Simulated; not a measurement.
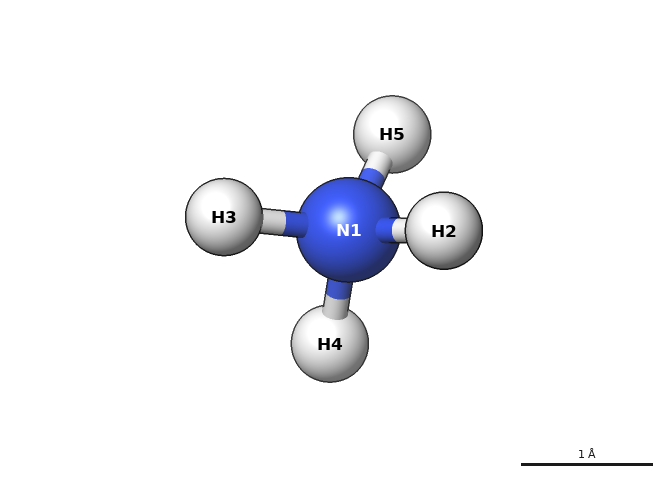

Source: calculation with the program.

The view is orthographic, and the bar gives the scale. Charge +1, singlet. Geometry: a frame of the PBE0-D4/def2-SVP trajectory.

Write Cartesian coordinates in Å in the frame of the picture: x to the right, y up, z towards the viewer, origin at the mean of the atomic positions.

```xyz
5
NH4
N    0.01   0.01   0.00
H    0.74   0.00   0.73
H   -0.95   0.11   0.47
H   -0.14  -0.86  -0.56
H    0.34   0.74  -0.65
```

Time and hardware: the run behind this (5 atoms in its input) took 0.35 s of wall time on 2 threads of Arm Neoverse V2. The host was shared, and the program was a development build.
